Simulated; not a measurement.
CH5Ga

```xyz
7

Ga    0.5634    0.0419   -0.0048
C     1.0932   -0.0395    1.8992
H     0.2369   -0.1999    2.5817
H     1.8277   -0.8587    2.0479
H     1.6087    0.9013    2.1852
H     1.6746    0.2780   -1.1131
H    -0.9470   -0.1230   -0.4583
```

Computed with an electronic-structure code, RKS PBE-D4/def2-SVP.

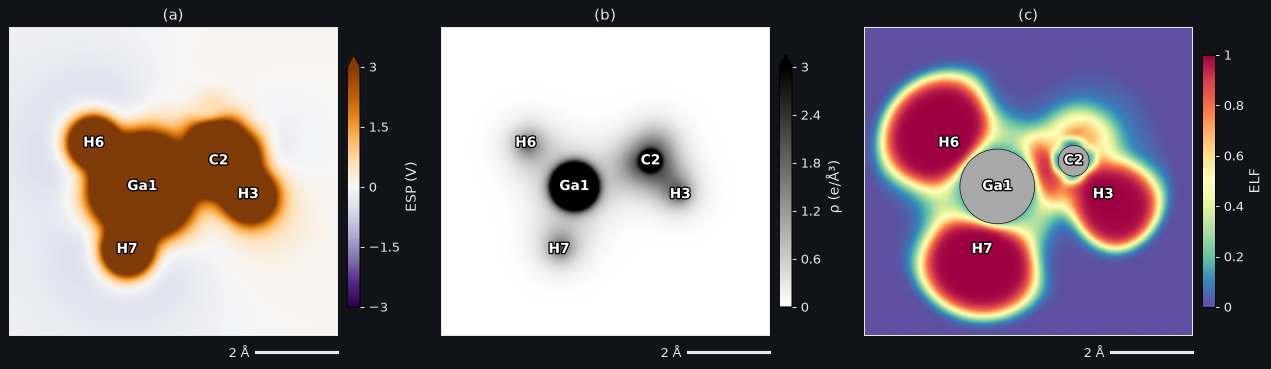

Figure 1. (a) molecular electrostatic potential; (b) total electron density; (c) electron localisation function on the plane of atoms Ga1, C2 and H3. Grey discs cover the atomic cores in the ELF map.

Q: Describe what can be read from this map.

A: Atoms in the plane: Ga, C and H. C–Ga (1.98 Å): the density is about 0.76 e/Å³ at the midpoint; the ELF peaks at about 0.90 in the valence shell of C, 0.7 Å from its nucleus, and is about 0.55 at the midpoint. C–H (1.11 Å): the density is about 1.8 e/Å³ at the midpoint; the ELF climbs to about 1 towards the hydrogen, as it does in any bond to H: an ordinary covalent bond to hydrogen. Ga–H (1.59 Å): ρ at the midpoint is about 0.93 e/Å³; the ELF climbs to about 1 towards the hydrogen. In this plane, outside the dense part of the molecule, the potential is most negative (−0.5 V) near H6.

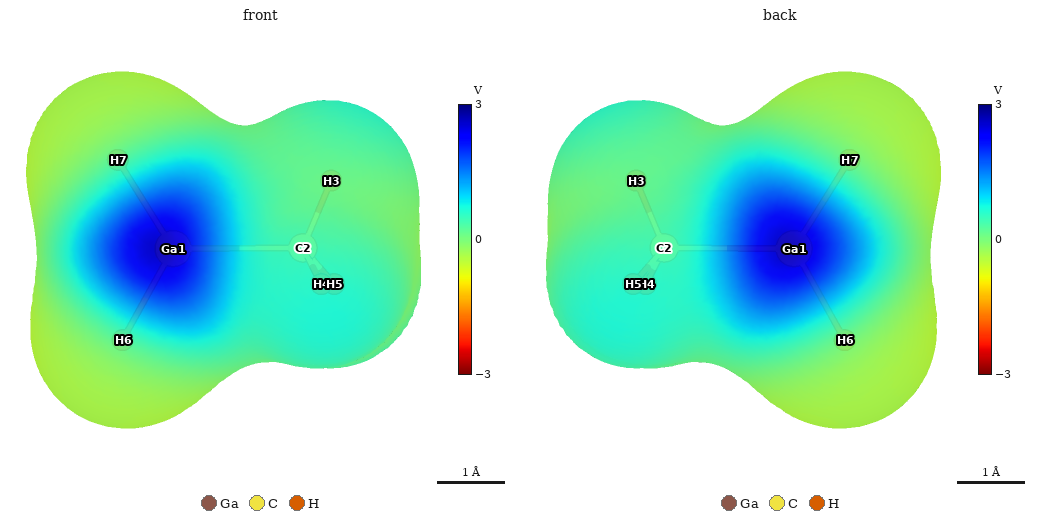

Figure 2. The electrostatic potential painted on the density surface at 0.002 e/bohr³, seen from the front and from behind; the colour scale runs from red (negative) to blue (positive).

Q: Describe the electrostatic potential map.

A: The most negative region (about −0.5 V) lies over H6 and H7, the most positive (about +2.5 V) over Ga1.

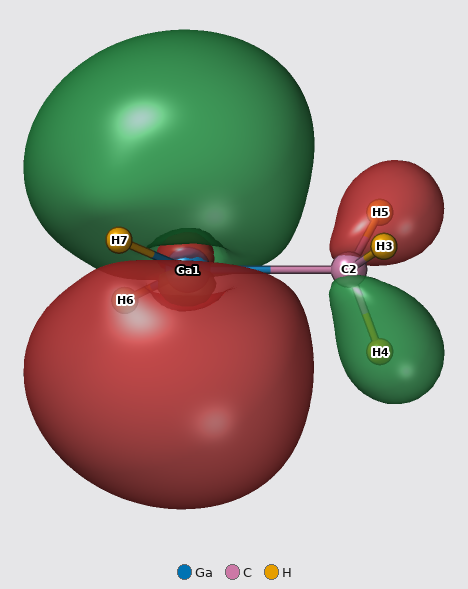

Figure 3. The LUMO at ±0.06 Å⁻³ᐟ² (green and red are the two phases), seen from one side.

Q: What is the character of this orbital?

A: Its weight (Hirshfeld) is mainly on Ga1 (about 80 %). Its energy is −2.17 eV.

Time and hardware: the PBE-D4/def2-SVP relaxation behind this (7 atoms in its input) took 6.9 s of wall time on one thread of Intel Xeon Platinum 8488C (Sapphire Rapids), with a peak memory of 0.14 GiB. Command: `dft run input.yaml --threads 1 --pin off --max-ram 2048MiB --backend cpu --events-out ev --progress --plain --runs-dir out`. The host was shared, and the program was a development build.
